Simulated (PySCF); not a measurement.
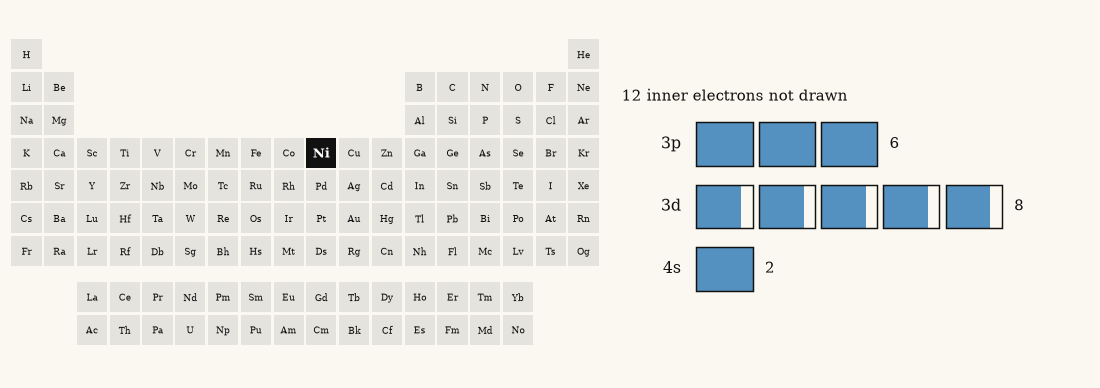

Fig. 1: Left, the place of nickel in the periodic table; right, the outer shells of the nominal configuration: a box for each of the 2l + 1 orbitals, shaded by the share of the shell that is filled, with the electron count at the right.

**Atomic calculation, with input and output: Ni**

Ni, configuration 1s2 2s2 2p6 3s2 3p6 3d8 4s2, multiplicity 3. Computed at this level: unrestricted HSE06, def2-TZVPPD, non-relativistic, point nucleus (PySCF).

## Input
```python
from pyscf import gto, scf, dft, mp, cc
import basis_set_exchange as bse
mol = gto.M(atom="Ni 0 0 0", charge=0, spin=2, symmetry="D2h",
            basis=gto.basis.parse(bse.get_basis("def2-TZVPPD", elements=["Ni"], fmt="nwchem")))
mf = dft.UKS(mol, xc="HSE06")
mf.irrep_nelec = {'Ag': (6, 4), 'B1g': (1, 1), 'B2g': (1, 1), 'B3g': (1, 1), 'B1u': (2, 2), 'B2u': (2, 2), 'B3u': (2, 2)}
mf.kernel()
```

The script is an equivalent of what the driver set up; the driver started from orbitals of its own, so the log can be shorter than this script's would be, and it computed the properties (radii, ⟨L²⟩, response) afterwards. It held the occupations shell by shell, which the script's counts by irreducible representation don't always enforce.

Hardware: 1 CPU thread, shared host.

## Log (extracts)
```
damping factor = 0
level_shift factor = 0
DIIS = <class 'pyscf.scf.diis.CDIIS'>
diis_start_cycle = 1
diis_space = 10
diis_damp = 0
SCF conv_tol = 1e-09
SCF conv_tol_grad = None
number electrons alpha = 15  beta = 13
XC functionals = HSE06
    J. Heyd, G. E. Scuseria, and M. Ernzerhof.,  J. Chem. Phys. 118, 8207 (2003)
    J. Heyd, G. E. Scuseria, and M. Ernzerhof.,  J. Chem. Phys. 124, 219906 (2006)
    A. V. Krukau, O. A. Vydrov, A. F. Izmaylov, and G. E. Scuseria.,  J. Chem. Phys. 125, 224106 (2006)
cycle= 1 E= -1508.03243821447  delta_E= -0.0123  |g|= 0.156  |ddm|= 0.298
cycle= 2 E= -1508.02474773204  delta_E= 0.00769  |g|= 0.269  |ddm|= 0.172
cycle= 3 E= -1508.036302922  delta_E= -0.0116  |g|= 0.00139  |ddm|= 0.0931
cycle= 4 E= -1508.03630325817  delta_E= -3.36e-07  |g|= 0.00123  |ddm|= 0.00225
cycle= 5 E= -1508.03630358291  delta_E= -3.25e-07  |g|= 0.00012  |ddm|= 0.000982
cycle= 6 E= -1508.03630358596  delta_E= -3.05e-09  |g|= 1.91e-06  |ddm|= 7.96e-05
cycle= 7 E= -1508.03630358597  delta_E= -5e-12  |g|= 1.54e-07  |ddm|= 4.2e-06
converged SCF energy = -1508.03630358597  <S^2> = 2.0028803  2S+1 = 3.0019196
```

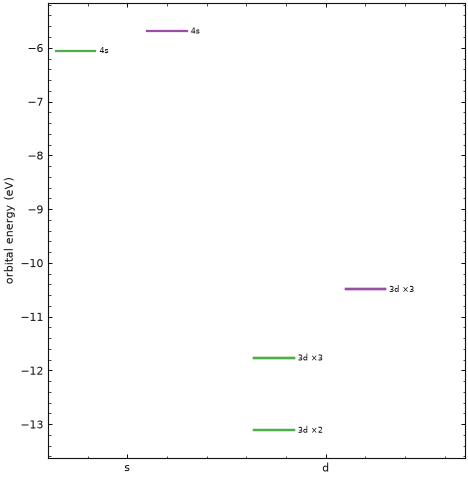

Fig. 2: Orbital energies of the mean field, from the top down to −13.1 eV, by angular momentum, α spin at the left of each column and β at the right; ×n counts the orbitals under one label. The highest filled orbital is 4s β at −5.70 eV, the lowest empty one d β at −4.19 eV.

## Results in brief

- outcome: converged
- total energy: −1508.0363 hartree
- kinetic energy: 1506.1069 hartree
- ⟨S²⟩: 2.003
- ⟨L²⟩: 12.01
- SCF iterations: 7
- CPU time: 2.4 s (integrals apart)
